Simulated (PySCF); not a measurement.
# RbSb (triplet): changing the method

What do other methods print for RbSb (triplet)?

Method: each script names its method and basis; program: PySCF 2.14.0.

7 further runs of the same task are left out: 1 for a known fault of the program, 6 that didn't finish.

## 1. The system as given

RbSb (triplet): 2 atoms, charge 0, spin multiplicity 3.

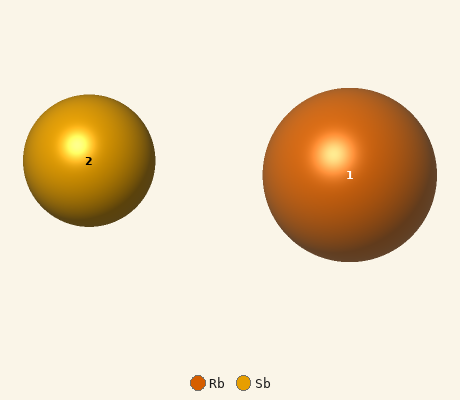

The starting geometry (rubidium orange, antimony amber); atoms are numbered from 1 in the order of the file.

## 2. The base run

The input, input.py:

```python
from pyscf import gto, scf, mp

mol = gto.M(
    atom='Rb 0 0 0; Sb 0 0 3.083',
    basis='sbkjc',
    ecp={'Rb': 'sbkjc', 'Sb': 'sbkjc'},
    charge=0,
    spin=2,
    symmetry=True,
    verbose=3,
)
mf = scf.UHF(mol)
mf.kernel()
mp.MP2(mf).kernel()
mf.dip_moment()
print('orbital energies (hartree):', [e[max(0, n-3):n+3].round(4) for e, n in zip(mf.mo_energy, mol.nelec)])
```

The run is started by

```
> python input.py
```

Log:

```text
converged SCF energy = -5.42976298314737  <S^2> = 2.1564588  2S+1 = 3.102553
E(UMP2) = -5.4420485140929  E_corr = -0.0122855309455297
E(SCS-UMP2) = -5.44262889131331  E_corr = -0.012865908165939
Dipole moment(X, Y, Z, Debye):  0.00000,  0.00000, -9.49596
orbital energies (hartree): [array([-0.2674, -0.2674, -0.2475, -0.0013,  0.024 ,  0.024 ]), array([-0.4796, -0.1583, -0.0055,  0.0152,  0.0152])]
```

It took 0.94 s on 1 thread, shared host.

It gives: E(SCF) = -5.429763 Eh, E(MP2) − E(SCF) = -0.01229 Eh, ⟨S²⟩ = 2.156, μ = 9.50 D (of the SCF density).

The bond length is a typed value, not an optimised one. The triplet is typed in the script; nothing here shows that it is the ground state.

## 3. TDHF

Variant 1 changes step after the SCF: mp2 → tddft; number of roots: none → 3.

input.py: that of step 2 with these lines changed.

```diff
@@ -1,2 +1,2 @@
-from pyscf import gto, scf, mp
+from pyscf import gto, scf, tdscf
 
@@ -13,3 +13,6 @@
 mf.kernel()
-mp.MP2(mf).kernel()
+td = tdscf.TDHF(mf)
+td.nstates = 3
+td.kernel()
+td.analyze(verbose=3)
 mf.dip_moment()
```

The run is started by

```
> python input.py
```

Log:

```text
converged SCF energy = -5.42976298314737  <S^2> = 2.1564588  2S+1 = 3.102553
Excitation energies (eV)
[0.21763847 0.21763847 0.76084494]

** Excitation energies and oscillator strengths **
Excited State   1:  E1x      0.21764 eV   5696.80 nm  f=0.0005
Excited State   2:  E1y      0.21764 eV   5696.80 nm  f=0.0005
Excited State   3:   A1      0.76084 eV   1629.56 nm  f=0.2508
Dipole moment(X, Y, Z, Debye):  0.00000,  0.00000, -9.49596
orbital energies (hartree): [array([-0.2674, -0.2674, -0.2475, -0.0013,  0.024 ,  0.024 ]), array([-0.4796, -0.1583, -0.0055,  0.0152,  0.0152])]
```

Wall time 1.1 s (1 thread, shared host).

Outcome: E(SCF) = -5.429763 Eh (no change), ⟨S²⟩ = 2.156, μ = 9.50 D, excitations 0.22, 0.22, 0.76 eV.

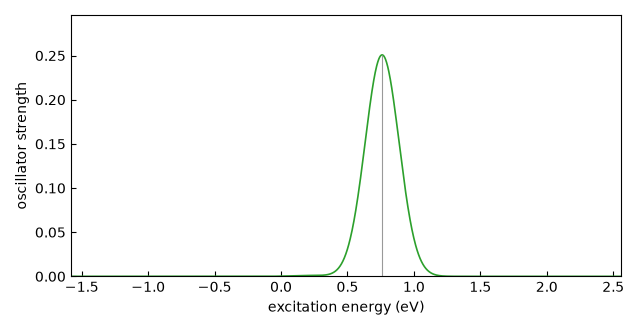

The absorption lines that the run found. Lines are broadened to a width of 0.30 eV (Gaussian).

## 4. Population analysis

Variant 2 changes step after the SCF: mp2 → analyze.

input.py: that of step 2 with these lines changed.

```diff
@@ -1,2 +1,2 @@
-from pyscf import gto, scf, mp
+from pyscf import gto, scf
 
@@ -13,3 +13,3 @@
 mf.kernel()
-mp.MP2(mf).kernel()
+mf.mulliken_pop()
 mf.dip_moment()
```

The run is started by

```
> python input.py
```

Log:

```text
converged SCF energy = -5.42976298314737  <S^2> = 2.1564588  2S+1 = 3.102553
 ** Mulliken pop       alpha | beta **
pop of  0 Rb 5s        0.09563 | 0.33158
pop of  0 Rb 6s       -0.03591 | -0.00525
pop of  0 Rb 5px       0.00638 | 0.00000
pop of  0 Rb 5py       0.00638 | 0.00000
pop of  0 Rb 5pz       0.00849 | -0.00039
pop of  0 Rb 6px      -0.00016 | 0.00000
pop of  0 Rb 6py      -0.00016 | 0.00000
pop of  0 Rb 6pz       0.00277 | 0.01305
pop of  1 Sb 5s        0.83055 | 0.83090
pop of  1 Sb 6s        0.15993 | 0.15855
pop of  1 Sb 5px       0.69293 | 0.00000
pop of  1 Sb 5py       0.69293 | 0.00000
pop of  1 Sb 5pz       0.73661 | 0.43070
pop of  1 Sb 6px       0.30084 | 0.00000
pop of  1 Sb 6py       0.30084 | 0.00000
pop of  1 Sb 6pz       0.20194 | 0.24086
In total             4.00000 | 2.00000
 ** Mulliken atomic charges   ( Nelec_alpha | Nelec_beta ) **
charge of  0Rb =      0.57759  (     0.08342      0.33898 )
charge of  1Sb =     -0.57759  (     3.91658      1.66102 )
Dipole moment(X, Y, Z, Debye):  0.00000,  0.00000, -9.49596
orbital energies (hartree): [array([-0.2674, -0.2674, -0.2475, -0.0013,  0.024 ,  0.024 ]), array([-0.4796, -0.1583, -0.0055,  0.0152,  0.0152])]
```

Wall time 0.78 s (1 thread, shared host).

Outcome: E(SCF) = -5.429763 Eh (no change), ⟨S²⟩ = 2.156, μ = 9.50 D.

## 5. R2scan (UKS)

Variant 3 changes functional: none (Hartree–Fock) → r2scan; SCF type: UHF → UKS; step after the SCF: mp2 → analyze.

input.py: that of step 2 with these lines changed.

```diff
@@ -1,2 +1,2 @@
-from pyscf import gto, scf, mp
+from pyscf import gto, dft
 
@@ -11,5 +11,5 @@
 )
-mf = scf.UHF(mol)
+mf = dft.UKS(mol, xc='r2scan')
 mf.kernel()
-mp.MP2(mf).kernel()
+mf.mulliken_pop()
 mf.dip_moment()
```

The run is started by

```
> python input.py
```

Log:

```text
converged SCF energy = -5.58574574295926  <S^2> = 2.0960144  2S+1 = 3.0633409
 ** Mulliken pop       alpha | beta **
pop of  0 Rb 5s        0.12488 | 0.29971
pop of  0 Rb 6s       -0.04117 | -0.01953
pop of  0 Rb 5px       0.01125 | 0.00000
pop of  0 Rb 5py       0.01125 | 0.00000
pop of  0 Rb 5pz       0.00034 | 0.00768
pop of  0 Rb 6px      -0.00136 | 0.00000
pop of  0 Rb 6py      -0.00136 | 0.00000
pop of  0 Rb 6pz       0.00254 | 0.00603
pop of  1 Sb 5s        0.85243 | 0.85317
pop of  1 Sb 6s        0.14577 | 0.14267
pop of  1 Sb 5px       0.68695 | 0.00000
pop of  1 Sb 5py       0.68695 | 0.00000
pop of  1 Sb 5pz       0.70948 | 0.49327
pop of  1 Sb 6px       0.30316 | 0.00000
pop of  1 Sb 6py       0.30316 | 0.00000
pop of  1 Sb 6pz       0.20573 | 0.21699
In total             4.00000 | 2.00000
 ** Mulliken atomic charges   ( Nelec_alpha | Nelec_beta ) **
charge of  0Rb =      0.59973  (     0.10637      0.29390 )
charge of  1Sb =     -0.59973  (     3.89363      1.70610 )
Dipole moment(X, Y, Z, Debye):  0.00000,  0.00000, -8.96500
orbital energies (hartree): [array([-0.1615, -0.1615, -0.1406, -0.0447,  0.0017,  0.0017]), array([-0.3753, -0.1082, -0.077 , -0.077 , -0.061 ])]
```

It took 3.4 s on 1 thread, shared host.

This run: E(SCF) = -5.585746 Eh, ⟨S²⟩ = 2.096, μ = 8.96 D.

## 6. Frequency run

Variant 4 changes step after the SCF: mp2 → frequency.

input.py: that of step 2 with these lines changed.

```diff
@@ -1,2 +1,3 @@
-from pyscf import gto, scf, mp
+from pyscf import gto, scf
+from pyscf.hessian import thermo
 
@@ -13,3 +14,4 @@
 mf.kernel()
-mp.MP2(mf).kernel()
+hess = mf.Hessian().kernel()
+print('wavenumber (cm^-1) =', thermo.harmonic_analysis(mol, hess)['freq_wavenumber'].round(1))
 mf.dip_moment()
```

The run is started by

```
> python input.py
```

Log:

```text
converged SCF energy = -5.42976298314737  <S^2> = 2.1564588  2S+1 = 3.102553
wavenumber (cm^-1) = [172.]
Dipole moment(X, Y, Z, Debye):  0.00000,  0.00000, -9.49596
orbital energies (hartree): [array([-0.2674, -0.2674, -0.2475, -0.0013,  0.024 ,  0.024 ]), array([-0.4796, -0.1583, -0.0055,  0.0152,  0.0152])]
```

Run time: 2.1 s. Hardware: 1 thread, shared host.

Result: E(SCF) = -5.429763 Eh (no change), ⟨S²⟩ = 2.156, μ = 9.50 D, wavenumbers 172 cm⁻¹.

The bond length is a typed value, not an optimised one, so the wavenumber is not that of the minimum.

## 7. Slater, (UKS)

Variant 5 changes functional: none (Hartree–Fock) → slater,; SCF type: UHF → UKS; step after the SCF: mp2 → analyze.

input.py: that of step 2 with these lines changed.

```diff
@@ -1,2 +1,2 @@
-from pyscf import gto, scf, mp
+from pyscf import gto, dft
 
@@ -11,5 +11,5 @@
 )
-mf = scf.UHF(mol)
+mf = dft.UKS(mol, xc='slater,')
 mf.kernel()
-mp.MP2(mf).kernel()
+mf.mulliken_pop()
 mf.dip_moment()
```

The run is started by

```
> python input.py
```

Log:

```text
converged SCF energy = -5.33040115596814  <S^2> = 2.2595202  2S+1 = 3.168293
 ** Mulliken pop       alpha | beta **
pop of  0 Rb 5s        0.10782 | 0.39060
pop of  0 Rb 6s       -0.04132 | 0.03425
pop of  0 Rb 5px       0.00538 | 0.00000
pop of  0 Rb 5py       0.00538 | 0.00000
pop of  0 Rb 5pz       0.00025 | 0.01843
pop of  0 Rb 6px       0.00305 | 0.00000
pop of  0 Rb 6py       0.00305 | 0.00000
pop of  0 Rb 6pz       0.00476 | 0.02268
pop of  1 Sb 5s        0.85747 | 0.84895
pop of  1 Sb 6s        0.14507 | 0.14542
pop of  1 Sb 5px       0.66232 | 0.00000
pop of  1 Sb 5py       0.66232 | 0.00000
pop of  1 Sb 5pz       0.71080 | 0.36971
pop of  1 Sb 6px       0.32925 | 0.00000
pop of  1 Sb 6py       0.32925 | 0.00000
pop of  1 Sb 6pz       0.21515 | 0.16996
In total             4.00000 | 2.00000
 ** Mulliken atomic charges   ( Nelec_alpha | Nelec_beta ) **
charge of  0Rb =      0.44569  (     0.08836      0.46595 )
charge of  1Sb =     -0.44569  (     3.91164      1.53405 )
Dipole moment(X, Y, Z, Debye):  0.00000,  0.00000, -5.70164
orbital energies (hartree): [array([-0.1413, -0.1413, -0.125 , -0.0231,  0.0085,  0.0085]), array([-0.3345, -0.0815, -0.0614, -0.0614, -0.0469])]
```

Wall time 1.4 s (1 thread, shared host).

The functional (slater,) was meant as a poor choice, so the numbers below may not describe RbSb (triplet) as the base run means it. Result: E(SCF) = -5.330401 Eh, ⟨S²⟩ = 2.260, μ = 5.70 D.

## 8. Comparison

```csv
run,E(SCF) (hartree),from base (eV),SCF dipole (D),after the SCF
base,-5.429763,0,9.50,MP2 correlation -0.334 eV
TDHF,-5.429763,0.0000,9.50,lowest root found 0.22 eV
population analysis,-5.429763,0.0000,9.50,n/a
r2scan (UKS),-5.585746,not comparable,8.96,n/a
frequency run,-5.429763,0.0000,9.50,highest mode 172 cm⁻¹
"slater, (UKS) (poor choice)",-5.330401,not comparable,5.70,n/a
```

Wall time on 1 thread, shared host, start-up included: base 0.94 s; TDHF 1.1 s; population analysis 0.78 s; r2scan (UKS) 3.4 s; frequency run 2.1 s; slater, (UKS) (poor choice) 1.4 s.

In words: Total energies of different functionals can't be compared with each other; differences within one functional can. The dearest run is “r2scan (UKS)”, at 3.4 s against 0.94 s. Rows marked «poor choice» come from settings spoiled on purpose.
